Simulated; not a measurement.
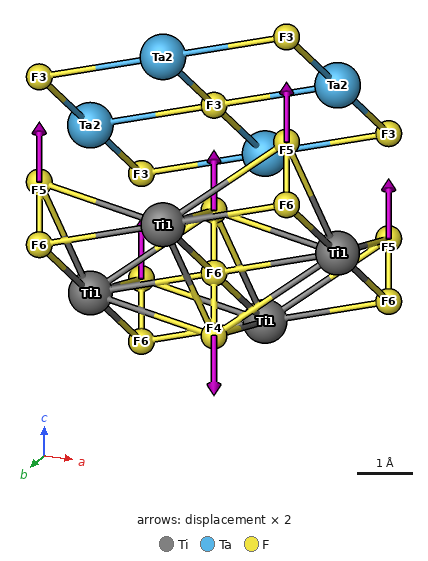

This is a relaxation of solid TaTiF4 (a generated structure, set up in P4/mmm) (coarse preliminary run). The starting structure is drawn; purple arrows show the displacements (the part carried along by the change of the cell is left out), magnified 2 times.

Style: ball-and-stick. Shown: the atoms within 4.2 Å of the atom that moves most (axes of the cell of the calculation), from a free direction.

Computed with DFT PBE, scalar-relativistic, plane waves, PAW. (plane-wave cutoff 420 eV; k-point mesh 6 × 6 × 4; occupations gaussian; smearing width 0.1 eV; collinear spin; cell and atoms relaxed; force threshold 0.04 eV/Å; at most 70 steps)

Atoms of which element are displaced furthest, and by how much?

Fluorine: up to 0.61 Å, against 0.00 Å for titanium.

Describe the change and its energy.

The largest moves relative to the cell, 0.61 Å, are those of F4 and F5. F5 goes along +c. Ti and Ta stay in place. The volume changes by +3.1 %, with a = b 3.482 → 3.017 Å (−13.3 %), c 6.713 → 9.212 Å (+37.2 %). Some distances before and after: F4–F6 1.254 → 2.332 Å, Ti1–Ti1 3.482 → 3.017 Å, Ta2–Ta2 3.482 → 3.017 Å, Ti1–F4 2.763 → 3.161 Å. Bonds break: F4–F6 (1.25 → 2.33 Å), F5–F6 (1.25 → 2.33 Å). The space group stays P4/mmm (No. 123). Over 13 accepted moves (17 points after the start) the energy falls by 2824 meV per atom. Largest force component: 28 eV/Å at the start, 0.00032 eV/Å at the end. The pressure goes from 49.19 to 0.02 GPa. The line search rejected the trial step at point 6 of the run. At 3 points the geometry stayed and the basis and grid were re-selected for the new cell (energy shift of 125 meV per atom at most each time). The program noted that the starting moments weren't kept. The run may lie on a higher electronic state than the lowest, so the end point isn't shown to be the ground-state structure.

Timing: the PBE cell relaxation behind this (6 atoms in its input) took 9.4 min (wall time) on one thread of Intel Xeon Platinum 8259CL (Skylake/Cascade Lake), with a peak memory of 0.75 GiB. The command was `dft run input.yaml --threads 1 --pin off --max-ram 2560MiB --backend cpu --events-out ev --progress --plain --runs-dir out`. The host was shared, so the time is rough. The program was a development build.
